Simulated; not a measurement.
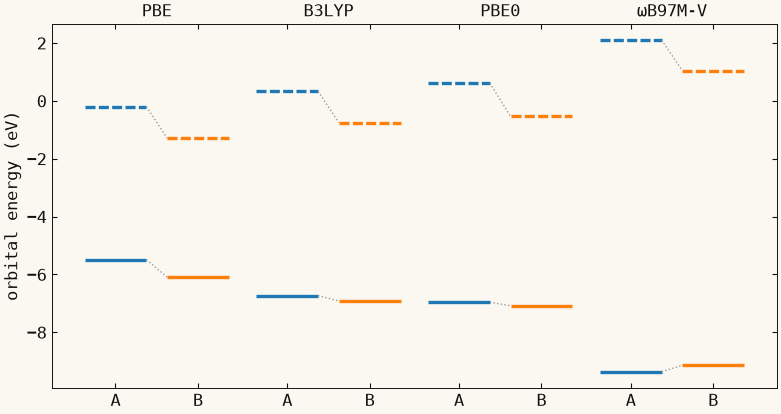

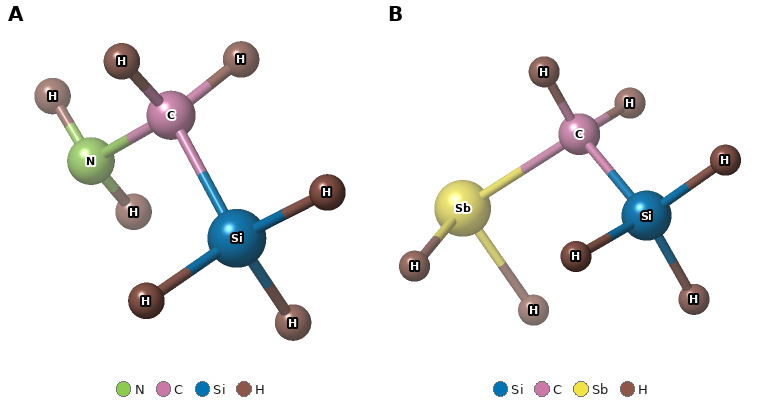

One change: A, CH₇NSi (SMILES NC[SiH3]), becomes B, CH₇SbSi (SMILES [SiH3][CH2][SbH2]). NH₂ on C is replaced by SbH₂. HOMO (solid) and LUMO (dashed) computed in def2-TZVPP at PBE0-D4/def2-TZVP geometries, both minima by their frequencies, gas phase. Empty levels above zero depend strongly on the basis.

Question: What does the change do to HOMO and LUMO?

Answer: PBE: the HOMO falls by 0.60 eV, the LUMO falls by 1.09 eV, and the separation goes from 5.29 to 4.81 eV. B3LYP: the HOMO falls by 0.19 eV, the LUMO falls by 1.08 eV, and the separation goes from 7.06 to 6.16 eV. PBE0: the HOMO falls by 0.12 eV, the LUMO falls by 1.15 eV, and the separation goes from 7.58 to 6.55 eV. ωB97M-V: the HOMO rises by 0.22 eV, the LUMO falls by 1.05 eV, and the separation goes from 11.46 to 10.19 eV.

Question: Do the functionals agree on the effect?

Answer: Not on every direction; the HOMO shift lies between −0.60 and 0.22 eV and the LUMO shift between −1.15 and −1.05 eV, while the separations themselves differ by up to 6.2 eV between functionals.

Caveats: core potentials past krypton; spin-orbit coupling is left out, and with Sb it can shift these values.
